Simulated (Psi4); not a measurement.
# C2H4N+ (SMILES C#[N+]C): MP2/aug-cc-pVTZ (density fitting, density fitting for correlation, sweep point 2)

Aim: the vertical ionisation energy of C2H4N+ at MP2/aug-cc-pVTZ (density fitting, density fitting for correlation, sweep point 2), from 2 runs. The job is set up through a Python script.

Program for the calculation: Psi4 1.11.

**1. The structure to begin with**

C2H4N+: 7 atoms, total charge +1, spin state singlet. As SMILES, `C#[N+]C`. The shape is that of a GFN2-xTB optimisation.

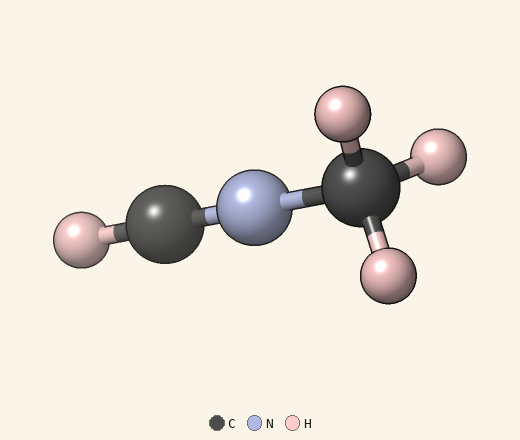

The structure, seen from a chosen angle (carbon dark grey, nitrogen light blue, hydrogen pink).

**2. A single-point energy at MP2/aug-cc-pVTZ (density fitting, density fitting for correlation, sweep point 2)**

File c2h4n.py:

```python
import psi4

psi4.set_memory('1600 MB')
psi4.set_num_threads(1)
psi4.core.set_output_file('run.log', False)

geom = psi4.geometry("""
1 1
C     -1.545330    -0.383050    -0.126710
N     -0.441100    -0.109650    -0.036340
C      0.871730     0.216860     0.071000
H     -2.573580    -0.640950    -0.208920
H      1.124160     0.984090    -0.667940
H      1.075810     0.603240     1.074760
H      1.488320    -0.670540    -0.105840
units angstrom
symmetry c1
""")

psi4.set_options({
    'basis': 'aug-cc-pVTZ',
    'puream': True,
    'scf_type': 'df',
    'num_frozen_docc': 3,
})

e, wfn = psi4.energy('mp2', return_wfn=True)
print(f'total energy {e:.8f} hartree = {e * 27.211386:.5f} eV')
for k, v in sorted(psi4.core.scalar_variables().items()):
    print(f'{k:45s} {v:18.10f}')
```

Run with:

```bash
$ python c2h4n.py
```

run.log, shortened:

```text
[...]
  Running in c1 symmetry.
[...]
  Nuclear repulsion =   67.669487970168191
[...]
  Multiplicity = 1
[...]
  Nalpha       = 11
  Nbeta        = 11
[...]
    Number of basis functions: 230
[...]
   @DF-RHF iter   1:  -132.20142740567434   -3.82525e-01   1.34440e-03 ADIIS/DIIS
[...]
   @DF-RHF iter  10:  -132.26413368948386   -2.42153e-11   2.50535e-09 DIIS
[...]
    Orbital Energies [Eh]
    ---------------------
    Doubly Occupied:
       1A    -15.922236     2A    -11.608072     3A    -11.498010
       4A     -1.584126     5A     -1.296633     6A     -1.062235
       7A     -0.960189     8A     -0.887822     9A     -0.887787
      10A     -0.733571    11A     -0.733560
[...]
  @DF-RHF Final Energy:  -132.26413368948386
   => Energetics <=
    Nuclear Repulsion Energy =             67.6694879701681913
    One-Electron Energy =                -305.5187629704679466
    Two-Electron Energy =                 105.5851413108158994
    Total Energy =                       -132.2641336894838560
[...]
 Multipole Moments:
 ------------------------------------------------------------------------------------
     Multipole            Electronic (a.u.)      Nuclear  (a.u.)        Total (a.u.)
 ------------------------------------------------------------------------------------
 L = 1.  Multiply by 2.5417464519 to convert [e a0] to [Debye]
 Dipole X            :         -3.0000965            2.2172866           -0.7828098
 Dipole Y            :         -0.7435642            0.5487705           -0.1947937
 Dipole Z            :         -0.2463657            0.1830920           -0.0632737
 Magnitude           :                                                    0.8091597
[...]
```

The script printed:

```text
total energy -132.77963963 hartree = -3613.11803 eV
CURRENT CORRELATION ENERGY                         -0.5155059367
CURRENT ENERGY                                   -132.7796396262
CURRENT REFERENCE ENERGY                         -132.2641336895
CUSTOM SCS-MP2 CORRELATION ENERGY                  -0.5149878910
CUSTOM SCS-MP2 TOTAL ENERGY                      -132.7791215805
DD SOLVATION ENERGY                                 0.0000000000
HF KINETIC ENERGY                                 132.1353216141
HF POTENTIAL ENERGY                              -264.3994553035
HF TOTAL ENERGY                                  -132.2641336895
HF VIRIAL RATIO                                     2.0009748497
MP2 CORRELATION ENERGY                             -0.5155059367
MP2 DOUBLES ENERGY                                 -0.5155059367
MP2 OPPOSITE-SPIN CORRELATION ENERGY               -0.3959452832
MP2 SAME-SPIN CORRELATION ENERGY                   -0.1195606535
MP2 SINGLES ENERGY                                 -0.0000000000
MP2 TOTAL ENERGY                                 -132.7796396262
NUCLEAR REPULSION ENERGY                           67.6694879702
ONE-ELECTRON ENERGY                              -305.5187629705
PCM POLARIZATION ENERGY                             0.0000000000
PE ENERGY                                           0.0000000000
SCF ITERATION ENERGY                             -132.2641336895
SCF ITERATIONS                                     10.0000000000
SCF TOTAL ENERGY                                 -132.2641336895
SCS-MP2 CORRELATION ENERGY                         -0.5149878910
SCS-MP2 TOTAL ENERGY                             -132.7791215805
TWO-ELECTRON ENERGY                               105.5851413108
```

Wall time 5.4 s (1 thread of AMD EPYC 7B13 (Zen 3), shared host); peak memory 0.46 GiB.

**3. Doublet [C2H4N]2+ at the same level**

File c2h4n.py:

```python
import psi4

psi4.set_memory(1600000000)
psi4.set_num_threads(1)
psi4.core.set_output_file('output.dat', False)

m = psi4.geometry("""
2 2
C     -1.545330    -0.383050    -0.126710
N     -0.441100    -0.109650    -0.036340
C      0.871730     0.216860     0.071000
H     -2.573580    -0.640950    -0.208920
H      1.124160     0.984090    -0.667940
H      1.075810     0.603240     1.074760
H      1.488320    -0.670540    -0.105840
symmetry c1
""")

psi4.set_options({
    'basis': 'aug-cc-pVTZ',
    'reference': 'uhf',
    'puream': True,
    'scf_type': 'df',
    'num_frozen_docc': 3,
    'maxiter': 150,
})

E = psi4.energy("mp2")
print('E =', round(E, 9))
for k, v in sorted(psi4.core.scalar_variables().items()):
    print(f'{k:45s} {v:18.10f}')
```

Run with:

```bash
$ python c2h4n.py
```

output.dat, shortened:

```text
[...]
  Running in c1 symmetry.
[...]
  Nuclear repulsion =   67.669487970168191
[...]
  Multiplicity = 2
[...]
  Nalpha       = 11
  Nbeta        = 10
[...]
    Number of basis functions: 230
[...]
   @DF-UHF iter   1:  -131.48488877837630    3.34014e-01   1.38940e-03 ADIIS/DIIS
[...]
   @DF-UHF iter  37:  -131.57040486591526   -5.57066e-12   4.53634e-09 DIIS
[...]
   @S^2 Observed:                7.774213409E-01
[...]
    Orbital Energies [Eh]
    ---------------------
    Alpha Occupied:
       1A    -16.227858     2A    -11.932147     3A    -11.839602
       4A     -1.903531     5A     -1.625425     6A     -1.342589
       7A     -1.285547     8A     -1.228857     9A     -1.192117
      10A     -1.083123    11A     -1.039999
    Alpha Virtual:
      12A     -0.386819    13A     -0.369990    14A     -0.284773
      15A     -0.236723    16A     -0.228914    17A     -0.222387
      18A     -0.217268    19A     -0.195174    20A     -0.189807
      21A     -0.173384    22A     -0.170741    23A     -0.170106
      24A     -0.137672    25A     -0.119820    26A     -0.116970
[...]
  @DF-UHF Final Energy:  -131.57040486591526
   => Energetics <=
    Nuclear Repulsion Energy =             67.6694879701681913
    One-Electron Energy =                -298.4824068250472919
    Two-Electron Energy =                  99.2425139889638359
    Total Energy =                       -131.5704048659152932
  UHF NO Occupations:
  HONO-2 :    9  A 1.9981981
  HONO-1 :   10  A 1.9892003
[...]
 Multipole Moments:
 ------------------------------------------------------------------------------------
     Multipole            Electronic (a.u.)      Nuclear  (a.u.)        Total (a.u.)
 ------------------------------------------------------------------------------------
 L = 1.  Multiply by 2.5417464519 to convert [e a0] to [Debye]
 Dipole X            :         -2.2686701            2.2172866           -0.0513835
 Dipole Y            :         -0.4995154            0.5487705            0.0492551
 Dipole Z            :         -0.0069012            0.1830920            0.1761908
 Magnitude           :                                                    0.1900251
[...]
```

The script printed:

```text
E = -132.045044079
CURRENT CORRELATION ENERGY                         -0.4746392130
CURRENT ENERGY                                   -132.0450440789
CURRENT REFERENCE ENERGY                         -131.5704048659
CUSTOM SCS-MP2 CORRELATION ENERGY                  -0.4729141786
CUSTOM SCS-MP2 TOTAL ENERGY                      -132.0433190445
DD SOLVATION ENERGY                                 0.0000000000
HF KINETIC ENERGY                                 131.7644393717
HF POTENTIAL ENERGY                              -263.3348442376
HF TOTAL ENERGY                                  -131.5704048659
HF VIRIAL RATIO                                     1.9985274137
MP2 CORRELATION ENERGY                             -0.4746392130
MP2 DOUBLES ENERGY                                 -0.4746392130
MP2 OPPOSITE-SPIN CORRELATION ENERGY               -0.3631166626
MP2 SAME-SPIN CORRELATION ENERGY                   -0.1115225504
MP2 SINGLES ENERGY                                 -0.0000000000
MP2 TOTAL ENERGY                                 -132.0450440789
NUCLEAR REPULSION ENERGY                           67.6694879702
ONE-ELECTRON ENERGY                              -298.4824068250
PCM POLARIZATION ENERGY                             0.0000000000
PE ENERGY                                           0.0000000000
SCF ITERATION ENERGY                             -131.5704048659
SCF ITERATIONS                                     37.0000000000
SCF TOTAL ENERGY                                 -131.5704048659
SCS-MP2 CORRELATION ENERGY                         -0.4729141786
SCS-MP2 TOTAL ENERGY                             -132.0433190445
TWO-ELECTRON ENERGY                                99.2425139890
```

Run time: 14 s. Hardware: 1 thread of AMD EPYC 7B13 (Zen 3), shared host; peak memory 0.46 GiB.

**4. What came out**

At MP2/aug-cc-pVTZ (density fitting, density fitting for correlation, sweep point 2), 3 core orbitals frozen:

| quantity | value |
| --- | --- |
| singlet C2H4N+: total energy | -132.77964 Eh |
| singlet C2H4N+: HOMO energy (Hartree–Fock orbitals) | -19.96 eV |
| singlet C2H4N+: LUMO energy (Hartree–Fock orbitals) | -3.19 eV |
| singlet C2H4N+: HOMO–LUMO gap (Hartree–Fock orbitals) | 16.77 eV |
| singlet C2H4N+: correlation energy (3 core orbitals frozen) | -515.5 mEh |
| doublet [C2H4N]2+: total energy | -132.04504 Eh |
| doublet [C2H4N]2+: HOMO energy (Hartree–Fock orbitals) (highest over α and β) | -27.81 eV |
| doublet [C2H4N]2+: LUMO energy (Hartree–Fock orbitals) (lowest over α and β) | -17.82 eV |
| doublet [C2H4N]2+: correlation energy (3 core orbitals frozen) | -474.6 mEh |
| doublet [C2H4N]2+: ⟨S²⟩ of the reference determinant | 0.777 |
| vertical ionisation energy (to the doublet dication) | 19.989 eV |

In words: Removing an electron at fixed nuclei costs 19.99 eV (1929 kJ/mol).
